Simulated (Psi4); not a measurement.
**C2H4ClSi (SMILES C=C[SiH]Cl) at UHF/aug-cc-pVDZ**

What is the vertical doublet–quartet gap of C2H4ClSi at UHF/aug-cc-pVDZ? The job is set up through a Python script.

The results are computed with Psi4 1.11.

## (1) The molecule

The species is C2H4ClSi (8 atoms), meant as a doublet with charge 0. As SMILES, `C=C[SiH]Cl`. Geometry: relaxed at PBE0-D4/def2-TZVP.

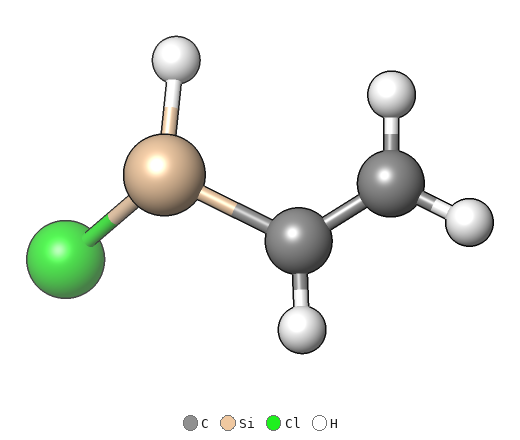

Viewed from a chosen angle; carbon grey, silicon light orange, chlorine green, hydrogen white.

## (2) A single-point energy at UHF/aug-cc-pVDZ

Input file c2h4clsi.py:

```python
import psi4

psi4.set_memory('1600 MB')
psi4.set_num_threads(1)
psi4.core.set_output_file('run.log', False)

molecule = psi4.geometry("""
0 2
C      1.22265280     1.94074873    -1.24665232
C      1.18769287    -0.12604473     0.19917713
Si    -1.70755653    -1.21433801     1.78975961
Cl    -1.94944147    -5.09829211     1.77879920
H     -0.48547064     3.00126303    -1.66409283
H      2.95534269     2.65487623    -2.08342305
H      2.95042940    -1.11682814     0.56994140
H     -3.99922740    -0.14947734     0.55085517
units au
symmetry c1
""")

options = {'basis': 'aug-cc-pVDZ', 'reference': 'uhf', 'puream': True, 'scf_type': 'pk', 'maxiter': 100}
psi4.set_options(options)

result, w = psi4.energy('scf', molecule=molecule, return_wfn=True)
print(f'total energy {result:.8f} hartree = {result * 27.211386:.5f} eV')
```

The run is started by

```sh
$ python c2h4clsi.py
```

run.log:

```text
[...]
  Running in c1 symmetry.
[...]
  Nuclear repulsion =  182.848461684770228
[...]
  Multiplicity = 2
[...]
  Nalpha       = 24
  Nbeta        = 23
[...]
    Number of basis functions: 136
[...]
   @UHF iter   1:  -826.28396517235001   -5.16591e-01   3.70563e-03 DIIS/ADIIS
[...]
   @UHF iter  13:  -826.50674531844834   -3.34127e-07   7.65133e-07 DIIS
[...]
   @S^2 Observed:                8.610149893E-01
[...]
    Orbital Energies [Eh]
    ---------------------
    Alpha Occupied:
       1A   -104.825918     2A    -68.832351     3A    -11.266595
       4A    -11.240971     5A    -10.554086     6A     -8.021808
       7A     -8.019189     8A     -8.018509     9A     -6.177715
      10A     -4.288552    11A     -4.281297    12A     -4.280010
      13A     -1.100990    14A     -1.059643    15A     -0.814323
      16A     -0.709345    17A     -0.637926    18A     -0.585619
      19A     -0.526801    20A     -0.496151    21A     -0.491844
      22A     -0.448887    23A     -0.417770    24A     -0.325415
    Alpha Virtual:
      25A      0.034669    26A      0.045184    27A      0.049112
[...]
  @UHF Final Energy:  -826.50674531844834
   => Energetics <=
    Nuclear Repulsion Energy =            182.8484616847702284
    One-Electron Energy =               -1504.3619466989773628
    Two-Electron Energy =                 495.0067396957588812
    Total Energy =                       -826.5067453184483384
  UHF NO Occupations:
  HONO-2 :   22  A 1.9988810
  HONO-1 :   23  A 1.9458787
  HONO-0 :   24  A 1.0000000
  LUNO+0 :   25  A 0.0541213
  LUNO+1 :   26  A 0.0011190
[...]
 Multipole Moments:
 ------------------------------------------------------------------------------------
     Multipole            Electronic (a.u.)      Nuclear  (a.u.)        Total (a.u.)
 ------------------------------------------------------------------------------------
 L = 1.  Multiply by 2.5417464519 to convert [e a0] to [Debye]
 Dipole X            :         -2.7322230            3.0515260            0.3193031
 Dipole Y            :         -6.9413615            7.7245170            0.7831555
 Dipole Z            :          3.5105776           -3.7566111           -0.2460335
 Magnitude           :                                                    0.8808061
[...]
```

On the terminal:

```text
total energy -826.50674532 hartree = -22490.39408 eV
```

Run time: 15 s. Hardware: 1 thread of Intel Xeon 6975P-C (Granite Rapids), shared host; peak memory 0.94 GiB.

## (3) The quartet, same level

Input file c2h4clsi.py:

```python
import psi4

psi4.set_memory('1600 MB')
psi4.set_num_threads(1)
psi4.core.set_output_file('run.log', False)

molecule = psi4.geometry("""
0 4
C      1.22265280     1.94074873    -1.24665232
C      1.18769287    -0.12604473     0.19917713
Si    -1.70755653    -1.21433801     1.78975961
Cl    -1.94944147    -5.09829211     1.77879920
H     -0.48547064     3.00126303    -1.66409283
H      2.95534269     2.65487623    -2.08342305
H      2.95042940    -1.11682814     0.56994140
H     -3.99922740    -0.14947734     0.55085517
units au
symmetry c1
""")

psi4.set_options({
    'basis': 'aug-cc-pVDZ',
    'reference': 'uhf',
    'puream': True,
    'scf_type': 'pk',
    'maxiter': 100,
})

e_tot, wfn = psi4.energy('hf', return_wfn=True)
print(f'hf energy: {e_tot:.10f} Eh')
```

The run is started by

```sh
$ python c2h4clsi.py
```

run.log:

```text
[...]
  Running in c1 symmetry.
[...]
  Nuclear repulsion =  182.848461684770228
[...]
  Multiplicity = 4
[...]
  Nalpha       = 25
  Nbeta        = 22
[...]
    Number of basis functions: 136
[...]
   @UHF iter   1:  -825.99075825840680   -2.23384e-01   4.27032e-03 ADIIS/DIIS
[...]
   @UHF iter  13:  -826.37732155815536   -5.70999e-08   4.50456e-07 DIIS
[...]
   @S^2 Observed:                3.771975924E+00
[...]
    Orbital Energies [Eh]
    ---------------------
    Alpha Occupied:
       1A   -104.824619     2A    -68.835746     3A    -11.253603
       4A    -11.252064     5A    -10.553001     6A     -8.020795
       7A     -8.018286     8A     -8.017262     9A     -6.180240
      10A     -4.291108    11A     -4.284010    12A     -4.281879
      13A     -1.120534    14A     -1.097267    15A     -0.852642
      16A     -0.720242    17A     -0.648558    18A     -0.595871
      19A     -0.564709    20A     -0.528670    21A     -0.502201
      22A     -0.485608    23A     -0.452635    24A     -0.349685
      25A     -0.252395
    Alpha Virtual:
[...]
  @UHF Final Energy:  -826.37732155815536
   => Energetics <=
    Nuclear Repulsion Energy =            182.8484616847702284
    One-Electron Energy =               -1504.1025804904625147
    Two-Electron Energy =                 494.8767972475368992
    Total Energy =                       -826.3773215581554723
  UHF NO Occupations:
  HONO-2 :   23  A 1.0000000
  HONO-1 :   24  A 1.0000000
  HONO-0 :   25  A 1.0000000
  LUNO+0 :   26  A 0.0042301
  LUNO+1 :   27  A 0.0033012
[...]
 Multipole Moments:
 ------------------------------------------------------------------------------------
     Multipole            Electronic (a.u.)      Nuclear  (a.u.)        Total (a.u.)
 ------------------------------------------------------------------------------------
 L = 1.  Multiply by 2.5417464519 to convert [e a0] to [Debye]
 Dipole X            :         -2.6175173            3.0515260            0.4340088
 Dipole Y            :         -7.0044031            7.7245170            0.7201139
 Dipole Z            :          3.5281510           -3.7566111           -0.2284601
 Magnitude           :                                                    0.8712758
[...]
```

On the terminal:

```text
hf energy: -826.3773215582 Eh
```

Wall time 17 s (1 thread of Intel Xeon 6975P-C (Granite Rapids), shared host); peak memory 0.94 GiB.

## (4) Summary of results

At UHF/aug-cc-pVDZ:

```
                                        quantity          value
                           doublet: total energy  -826.50675 Eh
                          doublet: dipole moment         2.24 D
     doublet: HOMO energy (highest over α and β)       -8.86 eV
      doublet: LUMO energy (lowest over α and β)        0.83 eV
                                   doublet: ⟨S²⟩          0.861
                           quartet: total energy  -826.37732 Eh
                          quartet: dipole moment         2.21 D
     quartet: HOMO energy (highest over α and β)       -6.87 eV
      quartet: LUMO energy (lowest over α and β)       -0.50 eV
                                   quartet: ⟨S²⟩          3.772
vertical energy of the quartet above the doublet       3.522 eV
```

At this shape the quartet lies 3.52 eV (340 kJ/mol) above the doublet. ⟨S²⟩ (doublet) is 0.86 where a pure doublet has 0.75: the reference is spin-contaminated.
